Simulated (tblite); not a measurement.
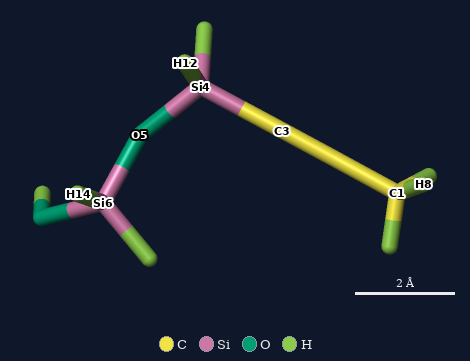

**Figure 1.** The input geometry (stick view, seen on its broad side; atoms are numbered from 1 in the order of the input). Bond lengths as drawn: C–C 1.18 to 1.48 Å, C–H 1.09 to 1.10 Å, C–Si 1.89 Å, H–O 0.96 Å, H–Si 1.47 to 1.48 Å and O–Si 1.64 to 1.66 Å.

## Run report: C3H8O2Si2, geometry relaxation (part 1 of 4)

The run: geometry relaxation of C3H8O2Si2. Method and program: GFN2-xTB geometry optimisation, gas phase (tblite 0.8.0).

It belongs to a series of runs on one base structure; here: constitutional isomer.

Output:
```
step      E/eV     max force
  0    -603.73513    3.451
  1    -603.56812    6.925
  2    -603.81655    0.798
  3    -603.83571    0.404
  4    -603.86154    0.858
  5    -603.87994    0.532
  6    -603.88916    0.303
  7    -603.89908    0.386
  8    -603.90612    0.431
  9    -603.91014    0.204
 10    -603.91227    0.105
 11    -603.91419    0.237
 12    -603.91606    0.267
 13    -603.91767    0.161
 14    -603.91900    0.106
 15    -603.92001    0.123
 16    -603.92066    0.132
 17    -603.92116    0.075
 18    -603.92178    0.092
 19    -603.92258    0.140
 20    -603.92347    0.160
 21    -603.92423    0.125
 22    -603.92486    0.077
 23    -603.92558    0.129
 24    -603.92659    0.167
 25    -603.92784    0.162
 26    -603.92891    0.098
 27    -603.92959    0.054
 28    -603.93006    0.079
 29    -603.93051    0.077
 30    -603.93113    0.071
 31    -603.93194    0.075
 32    -603.93275    0.101
 33    -603.93329    0.082
 34    -603.93360    0.053
 35    -603.93387    0.043
 36    -603.93424    0.068
 37    -603.93472    0.068
 38    -603.93496    0.044
 39    -603.93514    0.043
 40    -603.93528    0.038
 41    -603.93540    0.039
 42    -603.93548    0.022
 43    -603.93553    0.017
 44    -603.93558    0.027
 45    -603.93564    0.030
 46    -603.93571    0.025
 47    -603.93578    0.022
 48    -603.93583    0.021
 49    -603.93587    0.026
 50    -603.93590    0.021
 51    -603.93594    0.014
 52    -603.93596    0.014
 53    -603.93599    0.019
 54    -603.93601    0.017
 55    -603.93603    0.014
 56    -603.93605    0.014
 57    -603.93607    0.022
 58    -603.93610    0.026
 59    -603.93613    0.018
 60    -603.93614    0.009
```

Trajectory as extended XYZ (Å, eV, eV/Å), 54 of the 61 frames kept, from step=0 to step=60:
```
15
Properties=species:S:1:pos:R:3:forces:R:3 step=0 energy=-603.73513
C     2.9783   -1.8908   -0.1552   -0.4820   0.3870   0.0800
C     2.0014   -0.8158   -0.4355    2.2770  -2.5070   0.6630
C     1.2232    0.0515   -0.6448   -2.2520   2.2890  -0.5400
Si   -0.0311    1.4189   -0.9937    0.1280  -0.2860   0.2440
O    -1.5734    0.9973   -0.5362    0.6450   0.0210   0.1290
Si   -2.3805    0.6131    0.8408   -0.2240  -0.0810   0.2230
O    -3.9759    0.4078    0.4799    0.8800   0.1400  -0.4070
H     3.8630   -1.4877    0.3536   -0.2710   0.0040  -0.1370
H     3.2967   -2.3700   -1.0827   -0.0800   0.1150   0.0320
H     2.5241   -2.6569    0.4926    0.0730   0.3180  -0.2140
H    -0.0375    1.7333   -2.4343   -0.2650  -0.2360   0.1790
H     0.3545    2.6406   -0.2557   -0.0860  -0.2610   0.0240
H    -1.8478   -0.6442    1.4141   -0.1120   0.2770  -0.2940
H    -2.2322    1.7077    1.8249   -0.1600  -0.2200  -0.3680
H    -4.1673    0.3032   -0.4585   -0.0720   0.0400   0.3860
15
Properties=species:S:1:pos:R:3:forces:R:3 step=1 energy=-603.56812
C     2.9714   -1.8853   -0.1540    0.5740  -0.6440   0.1550
C     2.0339   -0.8516   -0.4260   -4.5700   5.0640  -1.1950
C     1.1911    0.0842   -0.6525    4.0750  -4.7040   1.1690
Si   -0.0292    1.4148   -0.9903   -0.3000   0.3660   0.0050
O    -1.5642    0.9976   -0.5344    0.3130  -0.0740   0.3510
Si   -2.3837    0.6120    0.8439    0.1940   0.0320  -0.0520
O    -3.9633    0.4098    0.4741    0.5750   0.1290  -0.1050
H     3.8592   -1.4877    0.3516   -0.1390  -0.0020  -0.0640
H     3.2956   -2.3684   -1.0823   -0.0480   0.0750   0.0680
H     2.5251   -2.6524    0.4896    0.0220   0.1200  -0.0690
H    -0.0413    1.7300   -2.4317   -0.2710  -0.2120   0.1690
H     0.3533    2.6369   -0.2554   -0.0760  -0.1930   0.0430
H    -1.8494   -0.6403    1.4099   -0.0780   0.1800  -0.2370
H    -2.2345    1.7045    1.8197   -0.1560  -0.1420  -0.2800
H    -4.1683    0.3038   -0.4530   -0.1140   0.0060   0.0420
15
Properties=species:S:1:pos:R:3:forces:R:3 step=2 energy=-603.81655
C     2.9738   -1.8882   -0.1531   -0.1080   0.1190  -0.0620
C     2.0125   -0.8279   -0.4315   -0.5300   0.5890  -0.0910
C     1.2099    0.0621   -0.6470    0.3940  -0.6200   0.1710
Si   -0.0307    1.4164   -0.9899    0.0830  -0.0770   0.1090
O    -1.5618    0.9973   -0.5324    0.3440  -0.0640   0.2970
Si   -2.3830    0.6121    0.8439    0.2050   0.0140  -0.0120
O    -3.9592    0.4107    0.4731    0.5030   0.1260  -0.0970
H     3.8581   -1.4877    0.3511   -0.1500   0.0390  -0.0620
H     3.2952   -2.3678   -1.0819   -0.0770   0.1040   0.0510
H     2.5253   -2.6514    0.4890   -0.0210   0.1300  -0.0590
H    -0.0430    1.7286   -2.4306   -0.2580  -0.2200   0.1600
H     0.3528    2.6356   -0.2551   -0.0560  -0.1840   0.0560
H    -1.8499   -0.6390    1.4083   -0.0630   0.1530  -0.2230
H    -2.2355    1.7035    1.8178   -0.1500  -0.1120  -0.2570
H    -4.1690    0.3039   -0.4523   -0.1150   0.0030   0.0180
15
Properties=species:S:1:pos:R:3:forces:R:3 step=3 energy=-603.83571
C     2.9712   -1.8855   -0.1541   -0.1120   0.1240  -0.0550
C     2.0090   -0.8240   -0.4316    0.1560  -0.1770   0.0880
C     1.2115    0.0572   -0.6455   -0.2870   0.1510  -0.0160
Si   -0.0290    1.4146   -0.9879    0.1390  -0.1130   0.0950
O    -1.5557    0.9963   -0.5276    0.3120  -0.0640   0.2480
Si   -2.3800    0.6122    0.8440    0.2550   0.0200  -0.0280
O    -3.9505    0.4128    0.4711    0.3320   0.1060  -0.1290
H     3.8555   -1.4870    0.3500   -0.1330   0.0620  -0.0510
H     3.2939   -2.3661   -1.0810   -0.0820   0.1050   0.0220
H     2.5251   -2.6490    0.4878   -0.0440   0.1190  -0.0460
H    -0.0473    1.7249   -2.4279   -0.2480  -0.2150   0.1440
H     0.3518    2.6324   -0.2542   -0.0340  -0.1520   0.0710
H    -1.8510   -0.6363    1.4045   -0.0250   0.0780  -0.1810
H    -2.2380    1.7016    1.8134   -0.1350  -0.0480  -0.1920
H    -4.1709    0.3040   -0.4517   -0.0930   0.0050   0.0300
15
Properties=species:S:1:pos:R:3:forces:R:3 step=5 energy=-603.87994
C     2.9611   -1.8751   -0.1582    0.0070  -0.0110   0.0140
C     2.0045   -0.8194   -0.4282    0.3370  -0.3990   0.1010
C     1.2019    0.0501   -0.6416   -0.3860   0.3570  -0.0650
Si   -0.0167    1.4057   -0.9785    0.1520   0.0440  -0.0370
O    -1.5216    0.9899   -0.5029    0.1420  -0.0490  -0.0530
Si   -2.3569    0.6136    0.8418    0.1110  -0.0070  -0.0420
O    -3.9128    0.4244    0.4578   -0.1410   0.0630  -0.0830
H     3.8419   -1.4805    0.3447    0.0160   0.1320   0.0250
H     3.2856   -2.3555   -1.0794   -0.0550   0.0500  -0.1180
H     2.5207   -2.6365    0.4828   -0.1170  -0.0010   0.0400
H    -0.0740    1.7020   -2.4129   -0.1980  -0.1630   0.0190
H     0.3482    2.6165   -0.2465    0.0670   0.0220   0.1350
H    -1.8534   -0.6285    1.3855    0.1420  -0.2540   0.0160
H    -2.2522    1.6968    1.7932   -0.0610   0.2190   0.0900
H    -4.1808    0.3045   -0.4485   -0.0170  -0.0020  -0.0430
15
Properties=species:S:1:pos:R:3:forces:R:3 step=6 energy=-603.88916
C     2.9590   -1.8730   -0.1589    0.0470  -0.0580   0.0310
C     2.0043   -0.8198   -0.4267    0.0550  -0.0950   0.0170
C     1.1969    0.0492   -0.6403   -0.0510   0.0340   0.0110
Si   -0.0107    1.4046   -0.9767    0.1110   0.1190  -0.0530
O    -1.5092    0.9871   -0.4970    0.0680  -0.0460  -0.1090
Si   -2.3484    0.6139    0.8403   -0.0110  -0.0310   0.0060
O    -3.9047    0.4290    0.4527   -0.1330   0.0680  -0.0230
H     3.8384   -1.4761    0.3438    0.0350   0.1170   0.0310
H     3.2822   -2.3516   -1.0813   -0.0440   0.0350  -0.1140
H     2.5172   -2.6330    0.4822   -0.1030  -0.0220   0.0450
H    -0.0854    1.6923   -2.4083   -0.1750  -0.1330  -0.0420
H     0.3486    2.6124   -0.2416    0.0950   0.0650   0.1390
H    -1.8512   -0.6314    1.3804    0.1500  -0.2610   0.0370
H    -2.2575    1.6998    1.7893   -0.0440   0.2150   0.1040
H    -4.1839    0.3046   -0.4486   -0.0010  -0.0080  -0.0810
15
Properties=species:S:1:pos:R:3:forces:R:3 step=7 energy=-603.89908
C     2.9577   -1.8719   -0.1591    0.0660  -0.0820   0.0380
C     2.0041   -0.8210   -0.4251   -0.2080   0.1900  -0.0590
C     1.1919    0.0475   -0.6383    0.2750  -0.2590   0.0770
Si   -0.0019    1.4062   -0.9758    0.0380   0.1610  -0.0350
O    -1.4946    0.9830   -0.4928   -0.0320  -0.0490  -0.0930
Si   -2.3399    0.6134    0.8391   -0.0980  -0.0510   0.0710
O    -3.8981    0.4355    0.4469   -0.0890   0.0680  -0.0120
H     3.8354   -1.4690    0.3433    0.0290   0.0680   0.0200
H     3.2777   -2.3466   -1.0855   -0.0300   0.0230  -0.0660
H     2.5113   -2.6298    0.4825   -0.0540  -0.0290   0.0300
H    -0.1015    1.6790   -2.4045   -0.1390  -0.0890  -0.1110
H     0.3510    2.6095   -0.2334    0.1190   0.0980   0.1250
H    -1.8459   -0.6397    1.3756    0.1160  -0.1700   0.0200
H    -2.2641    1.7073    1.7870   -0.0280   0.1280   0.0530
H    -4.1874    0.3044   -0.4507    0.0350  -0.0080  -0.0570
15
Properties=species:S:1:pos:R:3:forces:R:3 step=8 energy=-603.90612
C     2.9577   -1.8724   -0.1586    0.0450  -0.0610   0.0280
C     2.0036   -0.8224   -0.4241   -0.2410   0.2350  -0.0680
C     1.1900    0.0452   -0.6364    0.3300  -0.2670   0.0730
Si    0.0057    1.4102   -0.9758   -0.0330   0.1210   0.0020
O    -1.4846    0.9790   -0.4915   -0.0860  -0.0450  -0.0230
Si   -2.3351    0.6121    0.8396   -0.1230  -0.0550   0.0840
O    -3.8958    0.4417    0.4421   -0.0080   0.0710   0.0240
H     3.8337   -1.4622    0.3434    0.0070   0.0100   0.0020
H     3.2736   -2.3423   -1.0901   -0.0160   0.0130  -0.0050
H     2.5058   -2.6280    0.4834    0.0030  -0.0250   0.0070
H    -0.1163    1.6674   -2.4039   -0.1030  -0.0530  -0.1320
H     0.3554    2.6094   -0.2247    0.1260   0.0970   0.0930
H    -1.8394   -0.6495    1.3725    0.0620  -0.0450  -0.0130
H    -2.2695    1.7156    1.7865   -0.0190   0.0160  -0.0180
H    -4.1891    0.3042   -0.4533    0.0550  -0.0110  -0.0530
15
Properties=species:S:1:pos:R:3:forces:R:3 step=9 energy=-603.91014
C     2.9583   -1.8736   -0.1578    0.0050  -0.0180   0.0110
C     2.0030   -0.8235   -0.4236   -0.1170   0.1120  -0.0320
C     1.1911    0.0435   -0.6350    0.1850  -0.0820   0.0240
Si    0.0098    1.4146   -0.9759   -0.0760   0.0450   0.0290
O    -1.4807    0.9757   -0.4915   -0.0790  -0.0310   0.0420
Si   -2.3345    0.6102    0.8413   -0.0710  -0.0420   0.0620
O    -3.8957    0.4465    0.4399    0.0030   0.0590  -0.0060
H     3.8331   -1.4580    0.3437   -0.0090  -0.0310  -0.0110
H     3.2710   -2.3397   -1.0930   -0.0030   0.0020   0.0350
H     2.5025   -2.6276    0.4841    0.0420  -0.0210  -0.0080
H    -0.1269    1.6596   -2.4063   -0.0750  -0.0350  -0.0950
H     0.3606    2.6115   -0.2178    0.1140   0.0650   0.0520
H    -1.8342   -0.6565    1.3708    0.0190   0.0430  -0.0360
H    -2.2729    1.7212    1.7863   -0.0150  -0.0590  -0.0630
H    -4.1889    0.3039   -0.4559    0.0780  -0.0060  -0.0050
15
Properties=species:S:1:pos:R:3:forces:R:3 step=10 energy=-603.91227
C     2.9587   -1.8745   -0.1572   -0.0240   0.0140  -0.0010
C     2.0025   -0.8240   -0.4236    0.0080  -0.0140   0.0060
C     1.1934    0.0435   -0.6345    0.0240   0.0970  -0.0210
Si    0.0102    1.4175   -0.9755   -0.0780  -0.0050   0.0330
O    -1.4809    0.9737   -0.4912   -0.0460  -0.0150   0.0680
Si   -2.3357    0.6086    0.8432   -0.0300  -0.0280   0.0250
O    -3.8967    0.4497    0.4388    0.0090   0.0540   0.0090
H     3.8329   -1.4566    0.3437   -0.0120  -0.0440  -0.0120
H     3.2698   -2.3386   -1.0939    0.0060  -0.0070   0.0420
H     2.5018   -2.6281    0.4845    0.0540  -0.0210  -0.0100
H    -0.1328    1.6556   -2.4094   -0.0600  -0.0320  -0.0350
H     0.3653    2.6140   -0.2136    0.0920   0.0230   0.0160
H    -1.8312   -0.6593    1.3697    0.0000   0.0670  -0.0400
H    -2.2746    1.7229    1.7855   -0.0140  -0.0790  -0.0670
H    -4.1871    0.3036   -0.4572    0.0740  -0.0100  -0.0130
15
Properties=species:S:1:pos:R:3:forces:R:3 step=11 energy=-603.91419
C     2.9586   -1.8750   -0.1567   -0.0420   0.0350  -0.0100
C     2.0018   -0.8243   -0.4235    0.0830  -0.0900   0.0310
C     1.1962    0.0451   -0.6344   -0.0900   0.2130  -0.0500
Si    0.0088    1.4198   -0.9746   -0.0580  -0.0310   0.0210
O    -1.4820    0.9718   -0.4896   -0.0050   0.0040   0.0670
Si   -2.3375    0.6066    0.8453    0.0140  -0.0100  -0.0090
O    -3.8973    0.4535    0.4382   -0.0260   0.0400  -0.0140
H     3.8325   -1.4564    0.3435   -0.0070  -0.0420  -0.0070
H     3.2690   -2.3379   -1.0937    0.0120  -0.0160   0.0320
H     2.5023   -2.6290    0.4845    0.0500  -0.0240  -0.0050
H    -0.1390    1.6517   -2.4127   -0.0490  -0.0310   0.0350
H     0.3712    2.6166   -0.2099    0.0630  -0.0260  -0.0240
H    -1.8288   -0.6603    1.3680   -0.0070   0.0550  -0.0290
H    -2.2762    1.7227    1.7835   -0.0140  -0.0680  -0.0430
H    -4.1840    0.3031   -0.4587    0.0740  -0.0100   0.0050
15
Properties=species:S:1:pos:R:3:forces:R:3 step=12 energy=-603.91606
C     2.9578   -1.8750   -0.1564   -0.0430   0.0390  -0.0130
C     2.0007   -0.8242   -0.4234    0.0910  -0.0930   0.0380
C     1.1991    0.0488   -0.6348   -0.1230   0.2310  -0.0550
Si    0.0063    1.4218   -0.9732   -0.0200  -0.0310   0.0010
O    -1.4830    0.9700   -0.4865    0.0300   0.0240   0.0400
Si   -2.3390    0.6044    0.8473    0.0200   0.0050  -0.0390
O    -3.8980    0.4582    0.4371   -0.0380   0.0320   0.0040
H     3.8319   -1.4571    0.3431    0.0020  -0.0310   0.0010
H     3.2684   -2.3374   -1.0928    0.0150  -0.0220   0.0130
H     2.5039   -2.6303    0.4845    0.0350  -0.0240   0.0020
H    -0.1465    1.6469   -2.4150   -0.0410  -0.0270   0.0940
H     0.3782    2.6183   -0.2067    0.0300  -0.0680  -0.0590
H    -1.8265   -0.6600    1.3655   -0.0050   0.0160  -0.0080
H    -2.2782    1.7210    1.7805   -0.0110  -0.0340   0.0010
H    -4.1794    0.3024   -0.4600    0.0580  -0.0170  -0.0180
15
Properties=species:S:1:pos:R:3:forces:R:3 step=14 energy=-603.91900
C     2.9544   -1.8732   -0.1564   -0.0090   0.0060  -0.0050
C     1.9975   -0.8221   -0.4225   -0.0250   0.0420   0.0060
C     1.2032    0.0597   -0.6363    0.0280   0.0190  -0.0050
Si    0.0023    1.4243   -0.9708    0.0390   0.0030  -0.0210
O    -1.4811    0.9679   -0.4790    0.0300   0.0400  -0.0240
Si   -2.3403    0.6011    0.8487   -0.0160   0.0170  -0.0270
O    -3.8992    0.4685    0.4347   -0.0370   0.0150  -0.0010
H     3.8304   -1.4589    0.3423    0.0030  -0.0020   0.0070
H     3.2675   -2.3372   -1.0911    0.0010  -0.0110  -0.0120
H     2.5076   -2.6330    0.4843   -0.0030  -0.0050   0.0030
H    -0.1630    1.6362   -2.4131   -0.0330  -0.0050   0.0950
H     0.3914    2.6167   -0.2042   -0.0060  -0.0710  -0.0790
H    -1.8227   -0.6598    1.3604   -0.0010  -0.0480   0.0220
H    -2.2831    1.7173    1.7755   -0.0050   0.0240   0.0740
H    -4.1693    0.3003   -0.4633    0.0310  -0.0270  -0.0330
15
Properties=species:S:1:pos:R:3:forces:R:3 step=15 energy=-603.92001
C     2.9528   -1.8723   -0.1566    0.0100  -0.0110   0.0010
C     1.9960   -0.8205   -0.4218   -0.0500   0.0730  -0.0060
C     1.2049    0.0645   -0.6371    0.0960  -0.0750   0.0160
Si    0.0021    1.4251   -0.9705    0.0380   0.0030  -0.0130
O    -1.4792    0.9682   -0.4766    0.0030   0.0340  -0.0270
Si   -2.3408    0.6004    0.8484   -0.0230   0.0180   0.0030
O    -3.9003    0.4727    0.4337   -0.0190   0.0080  -0.0200
H     3.8298   -1.4596    0.3422   -0.0040   0.0070   0.0030
H     3.2672   -2.3373   -1.0908   -0.0100   0.0020  -0.0110
H     2.5088   -2.6339    0.4842   -0.0150   0.0090  -0.0020
H    -0.1699    1.6321   -2.4096   -0.0320   0.0090   0.0420
H     0.3958    2.6141   -0.2053   -0.0030  -0.0320  -0.0610
H    -1.8214   -0.6608    1.3590   -0.0110  -0.0410   0.0180
H    -2.2850    1.7165    1.7754   -0.0030   0.0210   0.0760
H    -4.1650    0.2988   -0.4652    0.0230  -0.0270  -0.0210
```

The GFN2-xTB geometry optimisation behind this (15 atoms in its input) took 0.67 s (wall time) on one thread of Arm Neoverse N1, with a peak memory of 0.18 GiB. The host was shared, so the time is rough.
